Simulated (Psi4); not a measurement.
# C4F6 (SMILES FC1=C(F)C(F)(F)C1(F)F): B2PLYP/def2-SVP (density fitting for correlation)

What is the vertical ionisation energy of C4F6 at B2PLYP/def2-SVP (density fitting for correlation)? 

The results are computed with Psi4 1.11.

1 further run of the same task is left out (set aside as unsound or not needed).

**1. The structure to begin with**

C4F6: 10 atoms, total charge 0, spin state singlet. SMILES: `FC1=C(F)C(F)(F)C1(F)F`. The shape is that of a PBE0-D4/def2-TZVP optimisation.

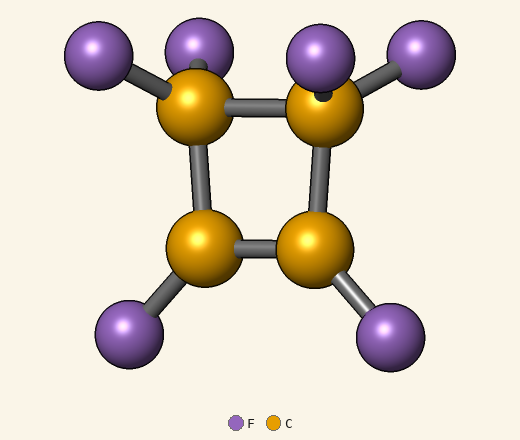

The structure, seen from a chosen angle (fluorine purple, carbon amber).

**2. The energy at B2PLYP/def2-SVP (density fitting for correlation)**

input.json reads:

```json
{
 "schema_name": "qcschema_input",
 "schema_version": 1,
 "molecule": {
  "schema_name": "qcschema_molecule",
  "schema_version": 2,
  "symbols": ["F", "C", "C", "F", "C", "F", "F", "C", "F", "F"],
  "geometry": [-0.13628705, -4.37704034, 1.44305156, -0.16542662, -2.09721805, 0.52351083, -1.14579764, -1.01765531, -1.53339937, -2.46786894, -1.80952615, -3.44886356, -0.18375697, 1.56633729, -0.90618037, -1.93069539, 3.34194286, -0.44748715, 1.51512571, 2.55768762, -2.50180842, 0.96842795, 0.29778304, 1.51055258, 0.05028561, 1.16108553, 3.70754817, 3.49595554, 0.37660352, 1.65305682],
  "molecular_charge": 0,
  "molecular_multiplicity": 1,
  "fix_symmetry": "c1"
 },
 "driver": "energy",
 "model": {
  "method": "b2plyp",
  "basis": "def2-SVP"
 },
 "keywords": {
  "puream": true,
  "e_convergence": 1e-09,
  "d_convergence": 1e-08,
  "scf_type": "pk",
  "dft_radial_points": 99,
  "dft_spherical_points": 590,
  "num_frozen_docc": 10
 }
}
```

Command:

```sh
$ psi4 --qcschema input.json -n 1 --memory 2200MB
```

stdout:

```text
[...]
  Running in c1 symmetry.
[...]
  Nuclear repulsion =  597.085670754075636
[...]
  Multiplicity = 1
[...]
  Nalpha       = 39
  Nbeta        = 39
[...]
    Number of basis functions: 140
[...]
   @RKS iter   1:  -749.61330864108902    6.41764e-02   3.74324e-03 DIIS/ADIIS
[...]
   @RKS iter  11:  -749.70712406429118   -1.81899e-12   1.68274e-09 DIIS
[...]
    Orbital Energies [Eh]
    ---------------------
    Doubly Occupied:
       1A    -25.437591     2A    -25.437433     3A    -25.405539
       4A    -25.405519     5A    -25.405428     6A    -25.405407
       7A    -10.844173     8A    -10.843994     9A    -10.777588
      10A    -10.776482    11A     -1.461940    12A     -1.449020
      13A     -1.447686    14A     -1.439184    15A     -1.387825
      16A     -1.377729    17A     -1.071132    18A     -0.831131
      19A     -0.820314    20A     -0.742010    21A     -0.734200
      22A     -0.713377    23A     -0.702185    24A     -0.676334
      25A     -0.667176    26A     -0.662675    27A     -0.634600
      28A     -0.612471    29A     -0.599438    30A     -0.594698
      31A     -0.585330    32A     -0.568769    33A     -0.550158
      34A     -0.538372    35A     -0.524279    36A     -0.516471
[...]
  @RKS Final Energy:  -749.70712406429118
   => Energetics <=
    Nuclear Repulsion Energy =            597.0856707540756361
    One-Electron Energy =               -2226.6387351696821497
    Two-Electron Energy =                 920.2900501236382524
    DFT Exchange-Correlation Energy =     -40.4441097723229603
    Empirical Dispersion Energy =           0.0000000000000000
    VV10 Nonlocal Energy =                  0.0000000000000000
    Total Energy =                       -749.7071240642911789
[...]
 Multipole Moments:
 ------------------------------------------------------------------------------------
     Multipole            Electronic (a.u.)      Nuclear  (a.u.)        Total (a.u.)
 ------------------------------------------------------------------------------------
 L = 1.  Multiply by 2.5417464519 to convert [e a0] to [Debye]
 Dipole X            :         -0.0047672           -0.1947142           -0.1994814
 Dipole Y            :         -0.0113620           -0.4625295           -0.4738915
 Dipole Z            :         -0.0037078           -0.1499575           -0.1536653
 Magnitude           :                                                    0.5366367
[...]
```

The result, in JSON:

```text
{
 "driver": "energy",
 "model": {
  "method": "b2plyp",
  "basis": "def2-SVP"
 },
 "success": true,
 "return_result": -750.2253804465033,
 "properties": {
  "calcinfo_nbasis": 140,
  "calcinfo_nmo": 140,
  "calcinfo_nalpha": 39,
  "calcinfo_nbeta": 39,
  "calcinfo_natom": 10,
  "nuclear_repulsion_energy": 597.0856707540756,
  "return_energy": -750.2253804465033,
  "scf_one_electron_energy": -2226.638735169682,
  "scf_two_electron_energy": 920.2900501236383,
  "scf_xc_energy": -40.44410977232296,
  "scf_dipole_moment": [-0.19948141559657628, -0.4738914568215622, -0.15366530279789936],
  "scf_total_energy": -749.7071240642912,
  "scf_iterations": 11
 }
}
```

Wall time 52 s (1 thread of Intel Xeon Platinum 8259CL at 2.50GHz (Skylake/Cascade Lake), shared host); peak memory 1.1 GiB.

**3. The doublet cation**

c4f6.xyz reads:

```xyz
10
C4F6
F     -0.072120    -2.316230     0.763630
C     -0.087540    -1.109800     0.277030
C     -0.606330    -0.538520    -0.811440
F     -1.305940    -0.957560    -1.825060
C     -0.097240     0.828870    -0.479530
F     -1.021680     1.768480    -0.236800
F      0.801770     1.353470    -1.323900
C      0.512470     0.157580     0.799350
F      0.026610     0.614420     1.961950
F      1.849980     0.199290     0.874760
```

c4f6_ase.py reads:

```python
import numpy as np
from ase.calculators.psi4 import Psi4
from ase.io import read

atoms = read('c4f6.xyz')
calc = Psi4(atoms=atoms, method='b2plyp', basis='def2-SVP', memory='2200MB', num_threads=1, charge=1, multiplicity=2, label='psi4-calc', reference='uks')
calc.psi4.set_options({'puream': True, 'e_convergence': 1e-09, 'd_convergence': 1e-08, 'scf_type': 'pk', 'dft_radial_points': 99, 'dft_spherical_points': 590, 'num_frozen_docc': 10, 'maxiter': 100})
atoms.calc = calc

print(f'energy: {atoms.get_potential_energy():.6f} eV')
```

Command:

```sh
$ python c4f6_ase.py
```

psi4-calc.dat:

```text
[...]
  Running in c1 symmetry.
[...]
  Nuclear repulsion =  597.085670725321961
[...]
  Multiplicity = 2
[...]
  Nalpha       = 39
  Nbeta        = 38
[...]
    Number of basis functions: 140
[...]
   @UKS iter   1:  -749.18168971076011    4.95795e-01   3.82644e-03 ADIIS/DIIS
[...]
   @UKS iter  13:  -749.29089216906198   -2.55795e-11   7.66541e-09 DIIS
[...]
   @S^2 Observed:                7.538323768E-01
[...]
    Orbital Energies [Eh]
    ---------------------
    Alpha Occupied:
       1A    -25.727045     2A    -25.726886     3A    -25.621178
       4A    -25.621157     5A    -25.621066     6A    -25.621044
       7A    -11.103798     8A    -11.102658     9A    -11.080164
      10A    -11.079987    11A     -1.733608    12A     -1.725206
      13A     -1.673443    14A     -1.654488    15A     -1.600325
      16A     -1.589713    17A     -1.375103    18A     -1.097075
      19A     -1.078428    20A     -0.989998    21A     -0.982303
      22A     -0.962869    23A     -0.948331    24A     -0.909902
      25A     -0.908584    26A     -0.898666    27A     -0.894696
      28A     -0.868099    29A     -0.854013    30A     -0.834638
      31A     -0.792835    32A     -0.775659    33A     -0.760129
      34A     -0.756968    35A     -0.748645    36A     -0.735975
[...]
  @UKS Final Energy:  -749.29089216906198
   => Energetics <=
    Nuclear Repulsion Energy =            597.0856707253219611
    One-Electron Energy =               -2207.7668636247703944
    Two-Electron Energy =                 901.6152073123677155
    DFT Exchange-Correlation Energy =     -40.2249065819812159
    Empirical Dispersion Energy =           0.0000000000000000
    VV10 Nonlocal Energy =                  0.0000000000000000
    Total Energy =                       -749.2908921690619763
[...]
 Multipole Moments:
 ------------------------------------------------------------------------------------
     Multipole            Electronic (a.u.)      Nuclear  (a.u.)        Total (a.u.)
 ------------------------------------------------------------------------------------
 L = 1.  Multiply by 2.5417464519 to convert [e a0] to [Debye]
 Dipole X            :         -0.4418136           -0.1947142           -0.6365279
 Dipole Y            :         -1.0495826           -0.4625295           -1.5121121
 Dipole Z            :         -0.3403097           -0.1499575           -0.4902672
 Magnitude           :                                                    1.7123121
[...]
```

On the terminal:

```text
energy: -20403.331210 eV
```

Run time: 82 s. Hardware: 1 thread of Intel Xeon Platinum 8259CL at 2.50GHz (Skylake/Cascade Lake), shared host; peak memory 1.1 GiB.

**4. Outcome**

Level: B2PLYP/def2-SVP (density fitting for correlation), 10 core orbitals frozen.

| quantity | value |
| --- | --- |
| singlet C4F6: total energy | -750.22538 Eh |
| singlet C4F6: HOMO energy (SCF part's orbitals) | -10.20 eV |
| singlet C4F6: LUMO energy (SCF part's orbitals) | 0.63 eV |
| singlet C4F6: HOMO–LUMO gap (SCF part's orbitals) | 10.83 eV |
| doublet cation: total energy | -749.80860 Eh |
| doublet cation: HOMO energy (SCF part's orbitals) (highest over α and β) | -17.76 eV |
| doublet cation: LUMO energy (SCF part's orbitals) (lowest over α and β) | -12.45 eV |
| doublet cation: ⟨S²⟩ | 0.754 |
| vertical ionisation energy (to the doublet cation) | 11.341 eV |

In words: The vertical ionisation energy comes to 11.34 eV (262 kcal/mol). The negative HOMO energy of the first species, 10.20 eV, lies 1.14 eV below that difference.
